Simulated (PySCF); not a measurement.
C2H3F3N (SMILES [NH]CC(F)(F)F) (doublet)

```xyz
9

N    -1.6662    0.0521   -0.0328
C    -0.4102    0.5455    0.2822
C     0.7996   -0.3166   -0.1080
F     0.7302   -0.7317   -1.3804
F     1.9537    0.3551    0.0232
F     0.8997   -1.4153    0.6520
H    -1.6451   -0.7714   -0.6288
H    -0.3636    0.7530    1.3648
H    -0.2845    1.5352   -0.1973
```

Geometry: GFN2-xTB.

The calculation used UKS B3LYP, pcH-1 on C F H N, non-relativistic, mean-field spin-orbit, GIAO in PySCF.

> What will maps of the electron density, electron localisation function and spin density show?

C–F (1.34 Å): ρ at the midpoint is about 2.4 e/Å³; the ELF peaks at about 0.85 between the atoms: a polar covalent bond.
C–C (1.54 Å): ρ at the midpoint is about 1.7 e/Å³; the ELF peaks at about 1 between the atoms: a covalent bond.
The unpaired spin (1 electron) lies mostly on N1 (about 0.8), in electrons by Hirshfeld's partition.

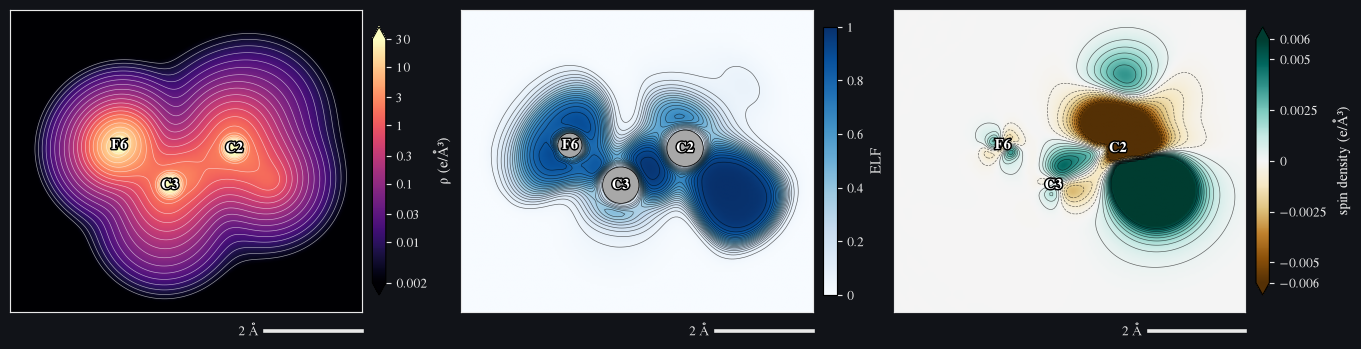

Computed electron density, electron localisation function and spin density on the plane of atoms C2, C3 and F6, in this order. Grey discs cover the atomic cores in the ELF map. 

The PySCF run behind this (9 atoms in its input) took 47 s (wall time) on one thread of AMD EPYC, with a peak memory of 0.56 GiB. The host was shared with other jobs, which can slow a run.
